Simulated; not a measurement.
**Alloy of InP and GaP (4 of 32 In sites exchanged), 64 atoms**

Aim: relax the alloy cell and compare the gap by PBEsol and r²SCAN.

All numbers are computed with an electronic-structure code (PAW, plane waves).

### Step 1. The starting cell

64 atoms (28 In, 4 Ga, 32 P); a = 11.651 Å, b = 11.651 Å, c = 11.651 Å, α = 90.00°, β = 90.00°, γ = 90.00°. All atoms were shaken off their sites by about 0.02 Å along each axis.

The runs, in order: (2) PBEsol cell relaxation at the single k point (¼, ¼, ¼), on 1 × NVIDIA H100 80GB HBM3 with 4 threads of AMD EPYC 7R13; (3) r²SCAN single point at the single k point (¼, ¼, ¼), on 1 × NVIDIA H100 80GB HBM3 with 4 threads of AMD EPYC 7R13.

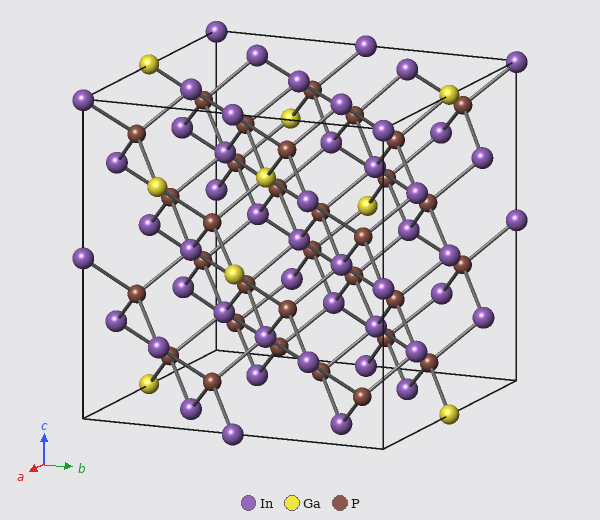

The starting cell, seen slightly off an axis (indium purple, gallium yellow, phosphorus brown). Atoms on faces are repeated.

### Step 2. PBEsol relaxation of the cell and the positions

Input file in.yaml:

```yaml
crystal:
  lattice:
    - [11.650535, 0.000000, 0.000000]
    - [0.000000, 11.650535, 0.000000]
    - [0.000000, 0.000000, 11.650535]
  atoms:
    - { symbol: In, position: [0.000749, 0.001453, 0.996526] }
    - { symbol: In, position: [0.998989, 0.000669, 0.501438] }
    - { symbol: In, position: [0.997891, 0.498106, 0.997690] }
    - { symbol: In, position: [0.504003, 0.001853, 0.499753] }
    - { symbol: In, position: [0.500631, 0.497690, 0.995291] }
    - { symbol: In, position: [0.501825, 0.499378, 0.500626] }
    - { symbol: In, position: [0.252198, 0.248451, 0.999321] }
    - { symbol: In, position: [0.248053, 0.249045, 0.501977] }
    - { symbol: In, position: [0.249438, 0.747444, 0.002347] }
    - { symbol: In, position: [0.247437, 0.751546, 0.499942] }
    - { symbol: In, position: [0.750329, 0.249111, 0.000366] }
    - { symbol: In, position: [0.753133, 0.249885, 0.499036] }
    - { symbol: In, position: [0.750945, 0.750355, 0.001445] }
    - { symbol: In, position: [0.750431, 0.750680, 0.499300] }
    - { symbol: In, position: [0.247978, 0.000445, 0.249954] }
    - { symbol: In, position: [0.252067, 0.998661, 0.750007] }
    - { symbol: In, position: [0.249216, 0.502130, 0.248899] }
    - { symbol: In, position: [0.249462, 0.494009, 0.750059] }
    - { symbol: In, position: [0.751470, 0.000794, 0.251940] }
    - { symbol: In, position: [0.747421, 0.001085, 0.746909] }
    - { symbol: In, position: [0.748871, 0.496931, 0.249276] }
    - { symbol: In, position: [0.998243, 0.251425, 0.246355] }
    - { symbol: In, position: [0.999413, 0.750872, 0.248337] }
    - { symbol: In, position: [0.001867, 0.749863, 0.751742] }
    - { symbol: In, position: [0.501490, 0.249248, 0.249761] }
    - { symbol: In, position: [0.496566, 0.250473, 0.748860] }
    - { symbol: In, position: [0.500222, 0.754476, 0.253027] }
    - { symbol: In, position: [0.499712, 0.751166, 0.751530] }
    - { symbol: Ga, position: [0.998327, 0.503858, 0.498980] }
    - { symbol: Ga, position: [0.500451, 0.998697, 0.001183] }
    - { symbol: Ga, position: [0.751330, 0.499510, 0.748358] }
    - { symbol: Ga, position: [0.001682, 0.248662, 0.748738] }
    - { symbol: P, position: [0.126884, 0.121534, 0.124258] }
    - { symbol: P, position: [0.126044, 0.123293, 0.625328] }
    - { symbol: P, position: [0.126567, 0.622287, 0.125453] }
    - { symbol: P, position: [0.124542, 0.623744, 0.623460] }
    - { symbol: P, position: [0.622697, 0.121956, 0.127210] }
    - { symbol: P, position: [0.624024, 0.124294, 0.624234] }
    - { symbol: P, position: [0.624420, 0.626483, 0.125454] }
    - { symbol: P, position: [0.623068, 0.624459, 0.624953] }
    - { symbol: P, position: [0.374279, 0.376318, 0.126570] }
    - { symbol: P, position: [0.376191, 0.371869, 0.623424] }
    - { symbol: P, position: [0.372439, 0.874545, 0.124451] }
    - { symbol: P, position: [0.376358, 0.872678, 0.624349] }
    - { symbol: P, position: [0.877577, 0.376069, 0.124872] }
    - { symbol: P, position: [0.876121, 0.375275, 0.622935] }
    - { symbol: P, position: [0.873796, 0.874264, 0.125074] }
    - { symbol: P, position: [0.873082, 0.877282, 0.625860] }
    - { symbol: P, position: [0.375127, 0.122478, 0.372808] }
    - { symbol: P, position: [0.377481, 0.126088, 0.875043] }
    - { symbol: P, position: [0.373582, 0.624988, 0.371972] }
    - { symbol: P, position: [0.373786, 0.627771, 0.874371] }
    - { symbol: P, position: [0.874947, 0.123900, 0.375346] }
    - { symbol: P, position: [0.873970, 0.123075, 0.875648] }
    - { symbol: P, position: [0.873469, 0.625936, 0.374856] }
    - { symbol: P, position: [0.877541, 0.625371, 0.874222] }
    - { symbol: P, position: [0.124981, 0.375919, 0.376010] }
    - { symbol: P, position: [0.124180, 0.376194, 0.876477] }
    - { symbol: P, position: [0.124668, 0.876255, 0.377215] }
    - { symbol: P, position: [0.124029, 0.877253, 0.876350] }
    - { symbol: P, position: [0.624758, 0.377521, 0.375499] }
    - { symbol: P, position: [0.627196, 0.375647, 0.876194] }
    - { symbol: P, position: [0.627233, 0.875064, 0.376752] }
    - { symbol: P, position: [0.625182, 0.875173, 0.874997] }
  symmetry: { detect: false }
kpoints:
  mp_grid: { grid: [1, 1, 1], shift: [0.25, 0.25, 0.25] }
hamiltonian:
  xc: pbesol
scf:
  occupations: { method: fermi_dirac, width: 0.01 }
relax:
  f_tol: 0.03
  max_steps: 80
  escape_saddle: false
  adjacent_minimum: "off"
  cell: { fix: [shape] }
output:
  forces: true
  eigenvalues: true
  populations: true
  write_density: true
  write_potential: true
  elf: true
  volumetric_format: npy
```

The run is started by

```console
dft run in.yaml --threads 4 --pin off --max-ram 42750MiB --runs-dir r --events-out ev --progress --plain --backend cuda --devices 0, --max-vram 37GiB
```

The program printed:

```text
Pseudopotentials: kind: paw
Functional definition: PBEsol
  exchange = pbesol_x
  correlation = pbesol_c
Crystal: 64 atoms, lattice volume = 1581.385 Å³
Basis set: ecut = 420 eV, 31103 PW (Γ), exchange–correlation on 160×160×160 points (8 copies of the dense FFT grid, shifted against one another)
Bands: 352, of which v1, the nominal top of the filled ones, is band 288 counted from 1 (287 counted from 0)
Symmetry: 1 space group operations
k-points: 1
Non-local potential: In, projectors of the file, l = 0: 2, l = 1: 2, l = 2: 2, l = 3: 2
Non-local potential: Ga, projectors of the file, l = 0: 2, l = 1: 2, l = 2: 3, l = 3: 1
Non-local potential: P, projectors of the file, l = 0: 2, l = 1: 2, l = 2: 2
PAW form: soft (Blöchl's): semilocal exchange-correlation on the pseudo side does not see the compensation charge
PAW frozen core: In, regenerated for the run's functional, and the local potential with it (the file was generated under x = pbe(κ = 0.804, μ = 0.2195149727645171), c = pbe(β = 0.06672455060314922))
PAW frozen core: Ga, regenerated for the run's functional, and the local potential with it (the file was generated under x = pbe(κ = 0.804, μ = 0.2195149727645171), c = pbe(β = 0.06672455060314922))
PAW frozen core: P, regenerated for the run's functional, and the local potential with it (the file was generated under x = pbe(κ = 0.804, μ = 0.2195149727645171), c = pbe(β = 0.06672455060314922))
PAW one-centre angular grid: In, 590 points (default); XC on 64 Gauss nodes
PAW one-centre angular grid: Ga, 590 points (default); XC on 64 Gauss nodes
PAW one-centre angular grid: P, 110 points (default); XC on 64 Gauss nodes
Initial density: superposition of atomic densities (neutral atoms: chi_scale 0, normalization atom), corrected by the library's trained network
Initial wavefunctions: pseudopotential atomic-orbital guess
Functional: x = pbesol(κ = 0.804, μ = 0.12345679012345678), c = pbesol(β = 0.046)
SCF iter   1: F=—  HF=-193378.599664 eV  |F-HF|=—  |Δ(HF+E_count)|=         —  Δρ=5.84e-3  dr2=8.24e-1  ethr=1.77e-3  ⟨swp⟩=8.0  Hψ=1639  notcnv=0  defer=5
preconditioner: auto → Resta (q_TF=auto, 2.306 Å⁻¹)  ε∞=3.9  [insulator: Δε(μ)=1.535 eV  Ē_g=13.236 eV  σ=0.010 eV  W_gap=1.00  n_scr=340 (ndim 8)  ℏωp=22.4 eV  f_vac=0.020  D(μ)=0.00/eV (n_scr^D=0)  ε∞_Penn≈3.9]
SCF iter   2: F=—  HF=-193378.363872 eV  |F-HF|=—  |Δ(HF+E_count)|=   2.36e-1  Δρ=2.45e-3  dr2=1.49e-1  ethr=1.43e-4  ⟨swp⟩=2.0  Hψ=483  notcnv=0  defer=59
SCF iter   3: F=—  HF=-193378.331786 eV  |F-HF|=—  |Δ(HF+E_count)|=   3.21e-2  Δρ=5.26e-4  dr2=6.49e-3  ethr=2.59e-5  ⟨swp⟩=3.0  Hψ=430  notcnv=0  defer=59
SCF iter   4: F=—  HF=-193378.336451 eV  |F-HF|=—  |Δ(HF+E_count)|=   4.66e-3  Δρ=2.11e-4  dr2=1.43e-3  ethr=1.13e-6  ⟨swp⟩=2.0  Hψ=586  notcnv=0  defer=59
SCF iter   5: F=—  HF=-193378.333167 eV  |F-HF|=—  |Δ(HF+E_count)|=   3.28e-3  Δρ=7.72e-5  dr2=1.51e-4  ethr=2.48e-7  ⟨swp⟩=2.0  Hψ=581  notcnv=0  defer=59
SCF iter   6: F=—  HF=-193378.333210 eV  |F-HF|=—  |Δ(HF+E_count)|=   4.34e-5  Δρ=2.51e-5  dr2=1.38e-5  ethr=2.63e-8  ⟨swp⟩=2.0  Hψ=581  notcnv=0  defer=59
SCF iter   7: F=—  HF=-193378.334496 eV  |F-HF|=—  |Δ(HF+E_count)|=   1.29e-3  Δρ=8.20e-6  dr2=1.32e-6  ethr=2.39e-9  ⟨swp⟩=2.0  Hψ=639  notcnv=0  defer=59
SCF iter   8: F=—  HF=-193378.334497 eV  |F-HF|=—  |Δ(HF+E_count)|=   1.05e-6  Δρ=1.96e-6  dr2=1.21e-7  ethr=2.29e-10  ⟨swp⟩=3.0  Hψ=582  notcnv=0  defer=59
SCF iter   9: F=-193378.334497 eV  HF=-193378.334497 eV  |F-HF|=4.98e-9  |Δ(HF+E_count)|=   6.56e-8  Δρ=8.32e-7  dr2=2.01e-8  ethr=1.74e-11  ⟨swp⟩=19.0  Hψ=2857  notcnv=0
SCF 1 converged in 9 iterations: F = -193378.334497 eV  dr2 = 2.01e-8
relax step   1: F+E_penalty+E_count = -193378.33449736 eV  Δ(F+E_penalty+E_count) = +0.000e0 eV  max|allowed force component| = 1.125e0 eV/Å  Δτ_max = 0.0000 Å  P = +0.396 GPa  Ω = 1581.385 Å³  fix = [alpha, beta, gamma, b/a, c/a]  reactions: b/a -0.001, c/a +0.000 GPa; alpha +0.490, beta +0.439, gamma +0.605 GPa/rad  (9 SCF iters, dr2 threshold 1.00e-7 eV, accepted)
[... 13 lines left out ...]
relax step   2: F+E_penalty+E_count = -193379.92692974 eV  Δ(F+E_penalty+E_count) = -1.592e0 eV  max|allowed force component| = 1.447e-1 eV/Å  Δτ_max = 0.1948 Å  P = -0.389 GPa  Ω = 1588.104 Å³  energy of the carried Pulay correction = -1.560e-3 eV  fix = [alpha, beta, gamma, b/a, c/a]  reactions: b/a -0.002, c/a +0.003 GPa; alpha +0.417, beta +0.406, gamma +0.433 GPa/rad  (7 SCF iters, dr2 thresh [...]
[... 6 lines left out ...]
relax step   3: F+E_penalty+E_count = -193379.96812272 eV  Δ(F+E_penalty+E_count) = -4.119e-2 eV  max|allowed force component| = 3.453e-2 eV/Å  Δτ_max = 0.0321 Å  P = -0.040 GPa  Ω = 1580.026 Å³  energy of the carried Pulay correction = +3.163e-4 eV  fix = [alpha, beta, gamma, b/a, c/a]  reactions: b/a -0.002, c/a +0.004 GPa; alpha +0.401, beta +0.402, gamma +0.401 GPa/rad  (6 SCF iters, dr2 thres [...]
[... 10 lines left out ...]
relax step   4: F+E_penalty+E_count = -193379.96951948 eV  Δ(F+E_penalty+E_count) = -1.397e-3 eV  max|allowed force component| = 8.921e-3 eV/Å  Δτ_max = 0.0075 Å  P = -0.000 GPa  Ω = 1579.050 Å³  energy of the carried Pulay correction = +5.437e-4 eV  fix = [alpha, beta, gamma, b/a, c/a]  reactions: b/a -0.002, c/a +0.004 GPa; alpha +0.404, beta +0.403, gamma +0.408 GPa/rad  (6 SCF iters, dr2 thres [...]
[... 10 lines left out ...]
relax step   5: F+E_penalty+E_count = -193379.96863182 eV  Δ(F+E_penalty+E_count) = +8.877e-4 eV  max|allowed force component| = 8.924e-3 eV/Å  Δτ_max = 0.0000 Å  P = -0.000 GPa  Ω = 1579.050 Å³  fix = [alpha, beta, gamma, b/a, c/a]  reactions: b/a -0.002, c/a +0.004 GPa; alpha +0.404, beta +0.403, gamma +0.408 GPa/rad  stress off target by 4.54e-4 GPa on what of the cell is left free  SCF on the [...]
SCF converged after 5 iterations
Free energy (F): -193379.968632 eV
Harris-Foulkes:  -193379.968632 eV  (|F-HF|=2.04e-10)
Internal energy: -193379.968632 eV  (E = F + TS)
E sigma→0 (E₀):  -193379.968632 eV
Fermi energy:    7.474999 eV
--- Per-component energies (eV) ---
  E_band       = -1779.669771
  E_kinetic    = 9518.834618
  E_local      = -48265.325070  (includes V_loc(G=0)·N_el)
  E_nonlocal   = 13118.834642
  E_hartree    = 19607.135143
  E_xc         = -8191.493910
  E_vxc        = -4957.716136  (∫ρ·V_xc dr)
  E_paw        = -139909.219743  (= ΣΔE_a)
  E_vpaw       = -10408.567365  (= ΣTr[D̂ρ^β])
  E_aug_tail   = 0.000365  (compensation charges beyond the density's cutoff)
  E_ewald      = -39270.266933
  E_core_change = 11.532255  (= ΣΔE_core)
  E_smearing   = -0.000000  (= −TS)
  E_closure    = -0.000000  (closes the sum)
  Σ components = -193379.968632   (vs F -193379.968632, Δ=0.00e0)
--- Forces (eV/Å), atoms counted from 1 ---
  atom   1  In     0.00127700     0.00085623     0.00427960
  atom   2  In     0.00288114     0.00047308     0.00105289
[... 5 atoms left out ...]
  atom   8  In     0.00619870    -0.00209309    -0.00023773
[... 3 atoms left out ...]
  atom  12  In    -0.00234248    -0.00469506    -0.00607789
[... 3 atoms left out ...]
  atom  16  In     0.00536012    -0.00063364     0.00628653
[... 17 atoms left out ...]
  atom  34  P     -0.00892436     0.00397378    -0.00168259
[... 8 atoms left out ...]
  atom  43  P      0.00691175     0.00405497    -0.00657058
  atom  44  P     -0.00621212    -0.00369967    -0.00242241
[... 7 atoms left out ...]
  atom  52  P      0.00536885     0.00342217     0.00374242
[... 2 atoms left out ...]
  atom  55  P      0.00386555    -0.00486103     0.00446776
[... 9 atoms left out ...]
  max |Σ_I F_I| component: 2.83e-7 eV/Å
--- Stress (GPa, compression-positive) ---
       -0.002303      -0.408011      -0.402971
       -0.408011      -0.002301      -0.404177
       -0.402971      -0.404177       0.003241
  P = ⅓ Tr σ = -0.0005 GPa (-0.005 kbar)
--- Band table (eV) ---
  k-point 0: bands = [... 276 lower levels ..., "5.8245", "5.8529", "5.9216", "5.9217", "5.9398", "6.0229", "6.0243", "6.2140", "6.2229", "6.2846", "6.6676", "6.6686", "8.2750", "8.4713", "8.7511", "8.7566", "8.7585", "9.0173", "9.0243", "9.0780", "9.2129", "9.2276", "9.2321", "9.2819", ... 52 higher levels ...]
--- Relaxed structure (4 steps of the walk, 4 accepted, 1 SCFs on fresh bases) ---
  F+E_penalty+E_count = -193379.96863182 eV   max|allowed force component| = 8.924e-3 eV/Å   (the final SCF, on the basis selected at the relaxed cell)
  cell:  # Å, volume = 1579.0500 Å³
    - [11.64479815400164, 3.641112399649531e-143, 6.273159098045394e-143]
    - [3.641112399649531e-143, 11.64479815400164, -1.9013661107721915e-144]
    - [6.273159098045394e-143, -1.9013661107721915e-144, 11.64479815400164]
  atoms:
    - { symbol: In, position: [5.4747031086955556e-5, 0.002272976083310206, 0.9970924412775125] }
    - { symbol: In, position: [1.000222836002058, 0.002666896038740352, 0.5023573494626056] }
[... 62 atoms left out; the next input holds them all, rounded ...]
--- Löwdin populations: 64 sites ---
  site symbol       q [e]
     0     In     12.7282
     1     In     12.7285
[... 62 atoms left out ...]
  spilling = 0.002439 (of n_electrons = 576.000000)
```

Run time: 11 s. Hardware: 1 × NVIDIA H100 80GB HBM3 with 4 threads of AMD EPYC 7R13, shared host; peak host memory 1.6 GiB.

Recorded steps of the relaxation (solves on a freshly chosen basis count as rows, and their energies jump a little):

```csv
accepted step,energy change (eV),largest force component (eV/Å),SCF cycles,pressure (GPa)
1,0.000,1.125,9,0.40
2,-1.592,0.145,7,-0.39
3,-1.634,0.035,6,-0.04
4,-1.635,0.009,6,0.00
5,-1.634,0.009,5,0.00
```

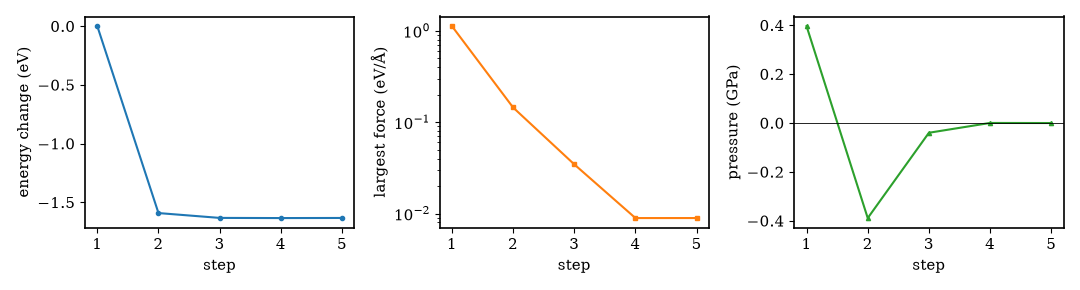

Energy, largest force component and pressure along the relaxation.

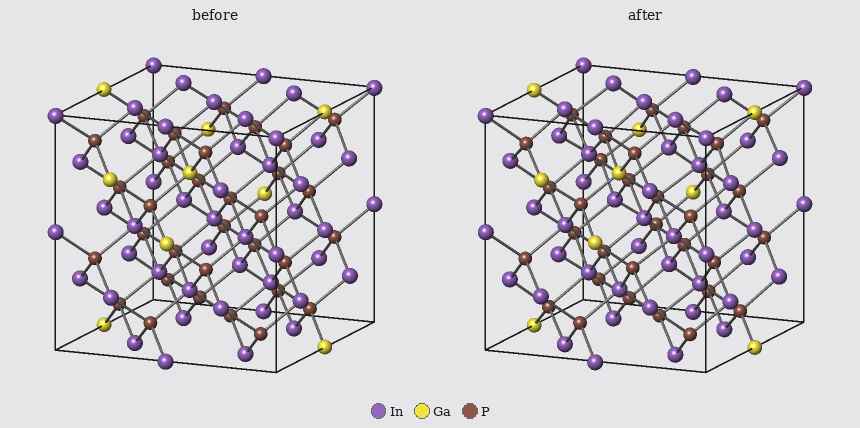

The cell before and after the relaxation.

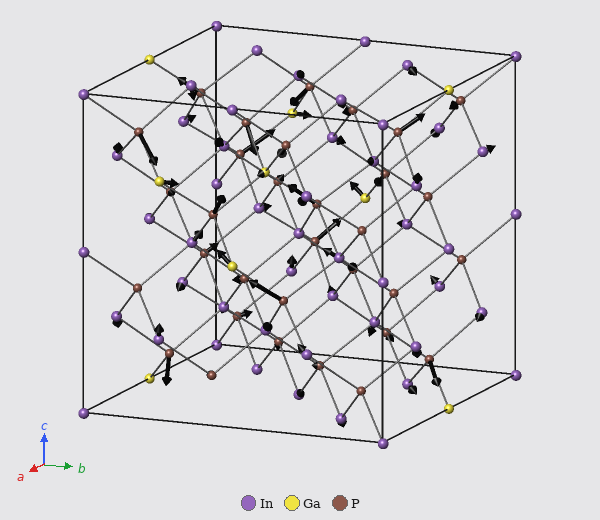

The relaxed cell; black arrows show the larger shifts of the atoms, drawn 9 times longer.

|  | before | after | change |
| --- | --- | --- | --- |
| a (Å) | 11.651 | 11.645 | -0.05 % |
| b (Å) | 11.651 | 11.645 | -0.05 % |
| c (Å) | 11.651 | 11.645 | -0.05 % |
| volume (Å³/atom) | 24.709 | 24.673 | -0.15 % |

Bond lengths by pair after relaxation (within a distance cut, which drops stretched bonds):

```csv
pair,count,mean (Å),spread (Å),least,most
Ga–P,16,2.390,0.015,2.371,2.419
In–P,112,2.541,0.010,2.523,2.569
```

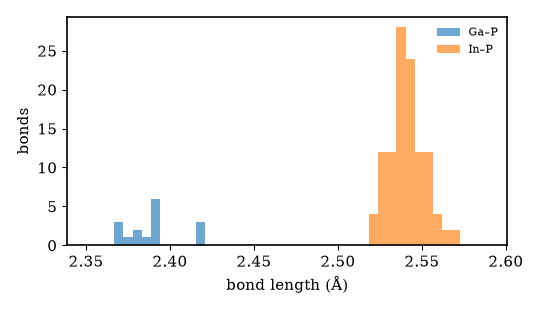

Spread of the bond lengths.

Top filled level 6.669 eV, lowest empty level 8.275 eV: 1.61 eV apart at the single k point (¼, ¼, ¼).

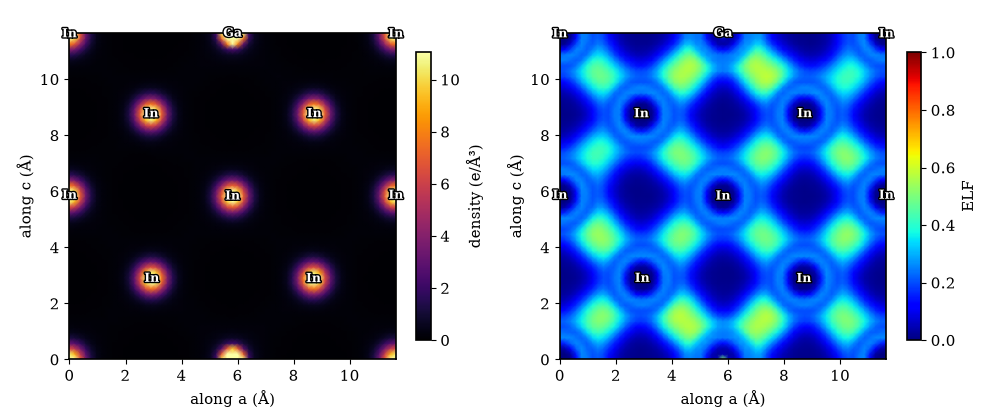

Density (left) and ELF (right) in a lattice plane of the grid's cell (edges 11.64 and 11.64 Å, at 0.000 of the third edge), which holds In and Ga. Only atoms in the plane are labelled; the density scale stops at 11.04 e/Å³. Both are smooth fields of the valence electrons: close to the nuclei they are not physical.

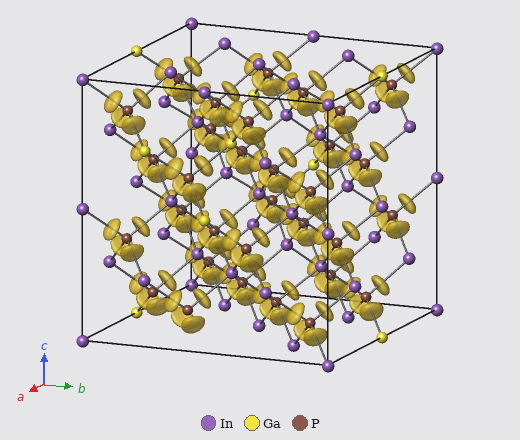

Surface of ELF = 0.84, drawn in one cell.

The highest ELF values outside the cores: 0.91 on the P–Ga line, 0.9 Å from P; 0.90 on the P–In line, 0.8 Å from P; 0.90 in the shell around P, 0.8 Å from P.

(Part 1 of 2 ends here.)
